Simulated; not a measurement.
**LaSi$_{2}$: single-point calculation**

System: LaSi$_{2}$ (I4₁/amd, 6 atoms in the cell).
Method: DFT r2SCAN, scalar-relativistic, plane waves, PAW, no spin polarisation.

It belongs to a series of runs on one base structure; here: bands on a fine mesh, Fermi surface.

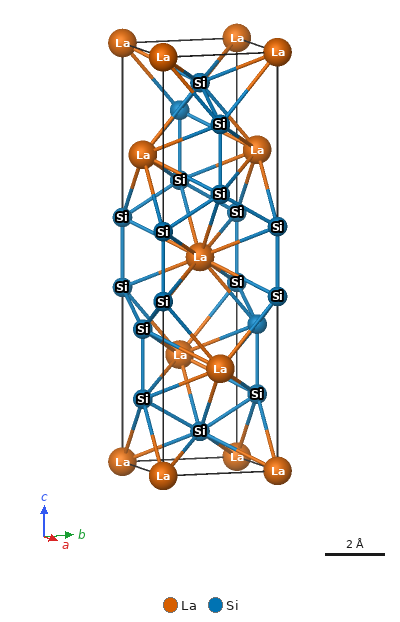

Figure 1. The structure as given in the input (ball-and-stick view of the cell 2 times as large as that of the calculation, set on its symmetry axes, seen slightly off an axis). Near neighbours in the crystal (not all of them lie inside the picture): La has 12 Si at 3.19 Å; Si has 6 La at 3.19 Å and 3 Si at 2.41 to 2.42 Å.

### Input file
```yaml
crystal:
  lattice:
    - [-2.0846519655, 2.0846519655, 7.2482833492]
    - [2.0846519655, -2.0846519655, 7.2482833492]
    - [2.0846519655, 2.0846519655, -7.2482833492]
  atoms:
    - { symbol: La, position: [0.0, 0.0, 0.0] }
    - { symbol: La, position: [0.75, 0.25, 0.5] }
    - { symbol: Si, position: [0.4165, 0.4165, 0.0] }
    - { symbol: Si, position: [0.1665, 0.6665, 0.5] }
    - { symbol: Si, position: [0.3335, 0.8335, 0.5] }
    - { symbol: Si, position: [0.5835, 0.5835, 0.0] }
basis:
  ecutwfc: 500
  ecutrho_ratio: 4
kpoints:
  mp_grid: { grid: [10, 10, 10] }
hamiltonian:
  xc: r2scan
scf:
  occupations: { method: gaussian, width: 0.05 }
output:
  forces: true
  stress: true
  eigenvalues: true
  eigenstates:
    nscf_kmesh: { grid: [16, 16, 16] }
    de_dk: true
    e_range: [-2.5, 2.5]
  write_density: true
  write_potential: true
  elf: true
  volumetric_format: npy
```

Machine: 8 threads of Intel Xeon (Sapphire Rapids), 32 GiB of memory available, shared host.

Launched with:
```bash
dft run input.yaml --threads 8 --pin off --max-ram 15360MiB --backend cpu --events-out ev --progress --plain --runs-dir out
```

### Log
```
basis.fft_grid_basis auto: the FFT boxes are laid along the combinations [[1, -1, 0], [0, 1, 0], [1, 0, 1]] of the cell's own vectors, 5.896, 7.825 and 4.169 Å long. The dense box has 45×60×32 points. Along the cell's own vectors, as sized, it would have 60×60×60, 2.50 times as many. Of the 16 symmetry operations that the crystal satisfies within crystal.symmetry.tolerance (time reversal apart; of a slab, those that keep its plane) the dense box along the cell's own vectors carries 16, and the one as laid loses 15 of those. basis.fft_grid_basis: typed keeps the cell's own vectors: state it where this run's energies or levels are differenced outside the engine with another run's, or held beside a run that keeps those vectors. Those combinations have planes normal to reciprocal vector 3, as the cell's own vectors have. Each planar average written beside output.write_density, output.write_potential has a row for each plane of the box: 32. The volumetric files lie along those combinations, not along the cell's own vectors: a cube or XSF file states them, and fields.json those of NumPy files.
Engine: dft, x86_64-unknown-linux-gnu
Pseudopotentials: kind: paw
Pseudopotential: La, paw, valence charge 11, recommended cutoff 500 eV (meta_gga), La.paw
Pseudopotential: Si, paw, valence charge 4, recommended cutoff 500 eV (meta_gga), Si.paw
Functional definition: r2SCAN
  parameter k0 = 0.174
  parameter k1 = 0.065
  parameter a1 = 4.9479
  exchange = r2scan_x(k0 = k0, k1 = k1, a1 = a1)
  correlation = r2scan_c
Crystal: 6 atoms, lattice volume = 125.998 Å³
Basis set: ecut = 500 eV, 3195 PW (Γ), FFT grids on a1−a2, a2, a1+a3, exchange–correlation on 180×240×128 points (64 copies of the dense FFT grid, shifted against one another)
Bands: 25, of which v1, the nominal top of the filled ones, is band 19 counted from 1 (18 counted from 0)
Symmetry: 16 space group operations
Space group: I41/amd (ITA 141), of the structure as read, at distance tolerance 5.0e-5 Å
k-points: 102 of 1000
Non-local potential: La, projectors of the file, l = 0: 3, l = 1: 2, l = 2: 2, l = 3: 3
Non-local potential: Si, projectors of the file, l = 0: 2, l = 1: 2, l = 2: 2
PAW form: soft (Blöchl's): semilocal exchange-correlation on the pseudo side does not see the compensation charge
PAW frozen core: La, regenerated for the run's functional (the file was generated under x = pbe(κ = 0.804, μ = 0.2195149727645171), c = pbe(β = 0.06672455060314922))
PAW frozen core: Si, regenerated for the run's functional (the file was generated under x = pbe(κ = 0.804, μ = 0.2195149727645171), c = pbe(β = 0.06672455060314922))
PAW one-centre angular grid: La, 974 points (default); XC on 160 Gauss nodes
PAW one-centre angular grid: Si, 302 points (default); XC on 160 Gauss nodes
Initial density: superposition of atomic densities (neutral atoms: chi_scale 0, normalization atom), corrected by the library's trained network
Initial wavefunctions: pseudopotential atomic-orbital guess
Functional: x = r2scan, c = r2scan; τ floored in thin density (d = 2e-4 eV/Å³)
SCF iter   1: F=—  HF=-15089.526351 eV  |F-HF|=—  |Δ(HF+E_count)|=         —  Δρ=6.97e-3  dr2=6.50e-2  dr2_τ=2.96e-2  ethr=1.77e-3  ⟨swp⟩=7.7  Hψ=14889  notcnv=0  defer=2
preconditioner: auto → Kerker (q_TF=auto, 2.234 Å⁻¹)  [metal: Δε(μ)=0.013 eV  Ē_g=10.704 eV  σ=0.050 eV  W_gap=0.14  n_scr=24 (ndim 8)  ℏωp=19.3 eV  f_vac=0.000  D(μ)=2.60/eV (n_scr^D=12)]
SCF iter   2: F=—  HF=-15089.691472 eV  |F-HF|=—  |Δ(HF+E_count)|=   1.65e-1  Δρ=4.03e-3  dr2=2.58e-2  dr2_τ=5.43e-4  ethr=1.71e-4  ⟨swp⟩=3.5  Hψ=6196  notcnv=0  defer=143
SCF iter   3: F=—  HF=-15089.688792 eV  |F-HF|=—  |Δ(HF+E_count)|=   2.68e-3  Δρ=6.24e-4  dr2=4.29e-4  dr2_τ=8.81e-5  ethr=6.80e-5  ⟨swp⟩=3.7  Hψ=5151  notcnv=0  defer=143
SCF iter   4: F=—  HF=-15089.689126 eV  |F-HF|=—  |Δ(HF+E_count)|=   3.33e-4  Δρ=3.08e-4  dr2=1.42e-4  dr2_τ=1.98e-6  ethr=1.13e-6  ⟨swp⟩=2.1  Hψ=4790  notcnv=0  defer=143
SCF iter   5: F=—  HF=-15089.689201 eV  |F-HF|=—  |Δ(HF+E_count)|=   7.49e-5  Δρ=7.14e-5  dr2=8.22e-6  dr2_τ=5.07e-8  ethr=3.73e-7  ⟨swp⟩=2.3  Hψ=3809  notcnv=0  defer=143
SCF iter   6: F=—  HF=-15089.689207 eV  |F-HF|=—  |Δ(HF+E_count)|=   6.50e-6  Δρ=1.52e-5  dr2=4.49e-7  dr2_τ=2.39e-9  ethr=2.16e-8  ⟨swp⟩=2.1  Hψ=4069  notcnv=0  defer=143
SCF iter   7: F=—  HF=-15089.689207 eV  |F-HF|=—  |Δ(HF+E_count)|=   5.05e-7  Δρ=2.57e-6  dr2=1.03e-8  dr2_τ=1.78e-10  ethr=1.18e-9  ⟨swp⟩=2.0  Hψ=4355  notcnv=0  defer=143
SCF iter   8: F=—  HF=-15089.689207 eV  |F-HF|=—  |Δ(HF+E_count)|=   9.96e-9  Δρ=6.80e-7  dr2=7.37e-10  dr2_τ=9.54e-12  ethr=2.71e-11  ⟨swp⟩=2.0  Hψ=4199  notcnv=0  defer=143
SCF iter   9: F=—  HF=-15089.689207 eV  |F-HF|=—  |Δ(HF+E_count)|=  8.29e-10  Δρ=1.73e-7  dr2=4.85e-11  dr2_τ=4.60e-13  ethr=1.94e-12  ⟨swp⟩=2.0  Hψ=4300  notcnv=0  defer=143
SCF iter  10: F=-15089.689207 eV  HF=-15089.689207 eV  |F-HF|=7.28e-12  |Δ(HF+E_count)|=  4.00e-11  Δρ=4.28e-8  dr2=2.05e-12  dr2_τ=8.14e-14  ethr=1.00e-12  ⟨swp⟩=14.4  Hψ=15284  notcnv=0
SCF 1 converged in 10 iterations: F = -15089.689207 eV  dr2 = 2.05e-12
  greatest PAW one-centre occupation: 0.965 electrons in one spin orbital (limit 2), on the La atom at site 1 (counted from 0), in its partial waves of l = 0
```

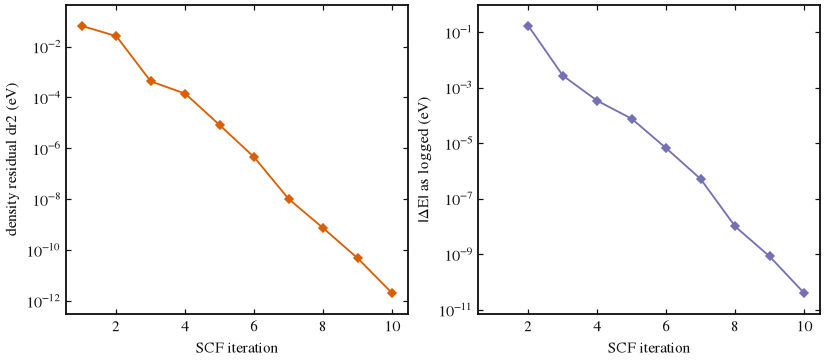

Figure 2. Convergence of the self-consistent field: density residual dr2 and size of the energy change against the SCF iteration. The residual falls at every step.

```
NSCF: frozen V_eff on 349 k-points
SCF converged after 10 iterations
Free energy (F): -15089.689207 eV
Harris-Foulkes:  -15089.689207 eV  (|F-HF|=7.28e-12)
Internal energy: -15089.685964 eV  (E = F + TS)
E sigma→0 (E₀):  -15089.687585 eV
Entropy (-TS):   -0.003242 eV (-0.540 meV/atom)
Fermi energy:    11.410774 eV
--- Per-component energies (eV) ---
  E_band       = -10.571591
  E_kinetic    = 552.792520
  E_local      = -638.027326  (includes V_loc(G=0)·N_el)
  E_nonlocal   = 287.425188
  E_hartree    = 212.083512
  E_xc         = -474.704923
  E_vxc        = -525.743098  (∫ρ·V_xc dr)
  E_paw        = -12953.107103  (= ΣΔE_a)
  E_vpaw       = -135.312683  (= ΣTr[D̂ρ^β])
  E_aug_tail   = 0.000018  (compensation charges beyond the density's cutoff)
  E_vtau       = 24.126786  (kinetic-family band-sum trace: ∫τ·v_τ [+ j·A + Jᵃ·Aᵃ] dr)
  E_ewald      = -2075.979142
  E_core_change = -0.168707  (= ΣΔE_core)
  E_smearing   = -0.003242  (= −TS)
  E_closure    = 0.000000  (closes the sum)
  Σ components = -15089.689207   (vs F -15089.689207, Δ=0.00e0)
--- Forces (eV/Å), atoms counted from 1 ---
  atom   1  La    -0.00000000     0.00000000     0.00000000
  atom   2  La     0.00000000    -0.00000000     0.00000000
  atom   3  Si     0.00000000     0.00000000     0.01937105
  atom   4  Si     0.00000000     0.00000000     0.01937105
  atom   5  Si     0.00000000     0.00000000    -0.01937105
  atom   6  Si     0.00000000     0.00000000    -0.01937105
  max |Σ_I F_I| component: 9.11e-18 eV/Å
--- Stress (GPa, compression-positive) ---
        4.061681       0.000000       0.000000
        0.000000       4.061681       0.000000
        0.000000      -0.000000       0.301032
  P = ⅓ Tr σ = 2.8081 GPa (28.081 kbar)
--- Band table (eV; the first three rows and the last of 102) ---
  k-point 0: bands = ["-22.1753", "-22.1288", "-6.0400", "-5.4565", "-5.4565", "-5.4490", "-5.4490", "-5.3608", "-0.5656", "2.0536", "2.7470", "7.7863", "7.7863", "8.0434", "8.7228", "9.0363", "9.0363", "10.5895", "10.7573", "10.9093", "12.4131", "12.7512", "12.7512", "12.8492", "12.8492"]
  k-point 1: bands = ["-22.1692", "-22.1253", "-6.0001", "-5.5328", "-5.5074", "-5.5041", "-5.4861", "-5.3495", "-0.3193", "2.0417", "2.8929", "7.1030", "7.1319", "8.0449", "8.5944", "9.1389", "9.6950", "10.7656", "10.7866", "11.0523", "11.8529", "12.1430", "12.6316", "13.0718", "13.1835"]
  k-point 2: bands = ["-22.1531", "-22.1164", "-5.8969", "-5.6992", "-5.6163", "-5.6086", "-5.5787", "-5.3463", "0.2515", "2.0739", "2.9875", "6.2865", "6.4010", "7.5759", "8.1589", "9.2841", "10.1121", "10.6202", "11.1203", "11.2633", "11.4047", "11.6076", "13.2274", "13.4956", "13.7633"]
  k-point 101: bands = ["-22.1522", "-22.1522", "-5.7274", "-5.7274", "-5.5140", "-5.5140", "-5.3900", "-5.3900", "0.3257", "0.3257", "5.2131", "5.2131", "7.8014", "7.8014", "8.9812", "8.9812", "9.2634", "9.2634", "11.9358", "11.9358", "12.6277", "12.6277", "13.4610", "13.4610", "13.5547"]
--- Fermi surface from the table of eigenstates, both spin states counted (twice the sheets' area in a run without spin) ---
  How far the three rows differ hints at the mesh's error and does not bound it.
  reading                E - E_F (eV)   area (Å⁻²)  resistivity times mean free path along x, y, z (Ω·m²), under one mean free path over the surface
  by tetrahedra               -0.0203       24.396  1.3883e-15  1.3883e-15  1.0488e-15
  by the states' slopes       -0.0294       25.053  1.3127e-15  1.3127e-15  1.0697e-15
  on every second point       -0.0146       23.620  1.5050e-15  1.5050e-15  1.0112e-15
```

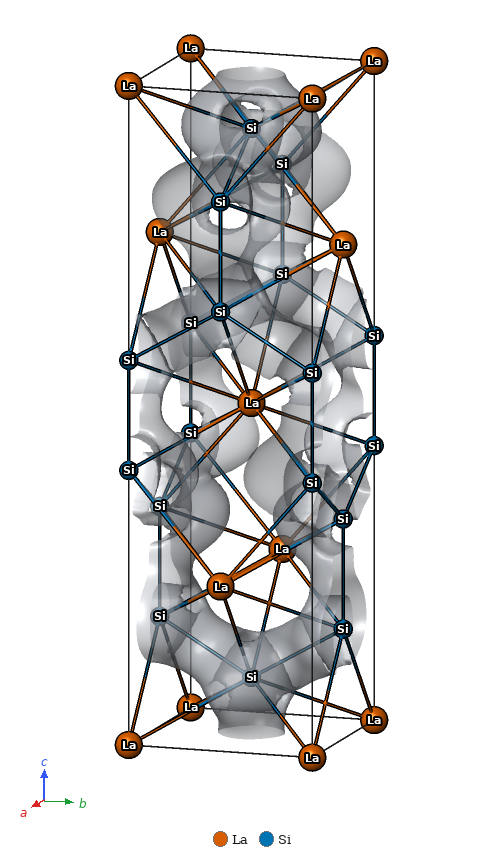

Figure 3. Isosurface of the electron localisation function at 0.65 (grey), seen slightly off an axis. Only the valence region is drawn (cores and ρ < 0.01 e/Å³ removed). Sticks mark near contacts. The outline is the cell set on symmetry axes. The ELF exceeds this value in one network that runs through the whole crystal, counted in one cell of 12 atoms. Profiles from the grid: Si–Si (2.41 Å): the ELF peaks at about 0.80 between the atoms, which marks localised, shared-pair bonding. La–Si (3.19 Å): the ELF peaks at about 0.70 in the valence shell of Si, 1.0 Å from its nucleus, and drops to about 0.15 between the two atoms (no shared pair; the contact is polar). The fields are those of the smooth PAW valence density.

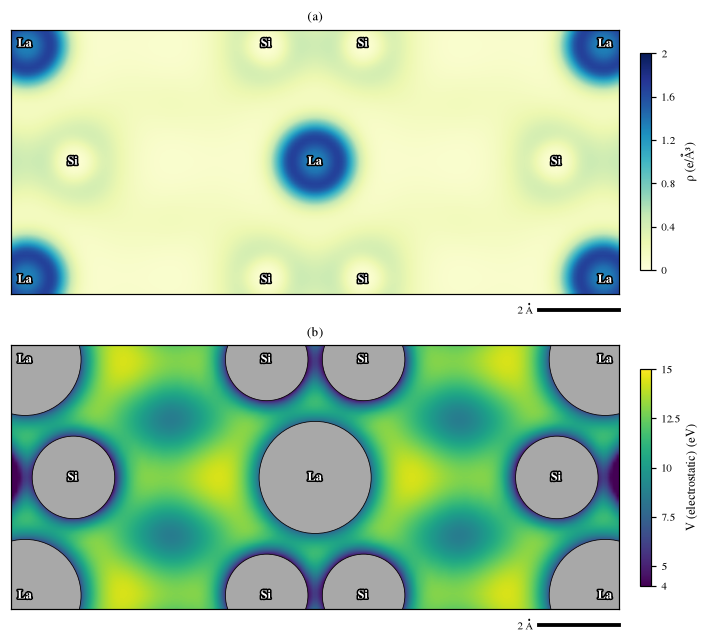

Figure 4. (a) valence charge density (pseudo); (b) electrostatic potential (local pseudopotential plus Hartree) felt by an electron on the (110) plane of the conventional cell. Grey discs, where drawn, cover atomic cores. Si–Si (2.42 Å): ρ is about 0.45 e/Å³ halfway, a local maximum along the line. La–Si (3.19 Å): the density is about 0.17 e/Å³ at the midpoint. Away from the nuclei the density in this plane falls to 0.07 e/Å³ at its lowest. Outside the cores the potential energy rises away from the atoms and is highest about 2.1 Å from the nearest atoms; outside the discs it spans about 10 eV, and its zero is arbitrary.

### Summary

| quantity | value |
| --- | --- |
| outcome | converged |
| space group (tolerance 0.01 Å) | I4₁/amd (141) |
| electrons treated | 38 |
| free energy | −15089.6892 eV |
| Fermi energy | 11.411 eV |
| gap on the k-point mesh | none (metallic) |
| pressure | 2.81 GPa |
| largest force (length of the vector) | 0.019 eV/Å |
| wall time | 17 s (CPU time 2.1 min) |
| peak memory | 1.5 GiB |
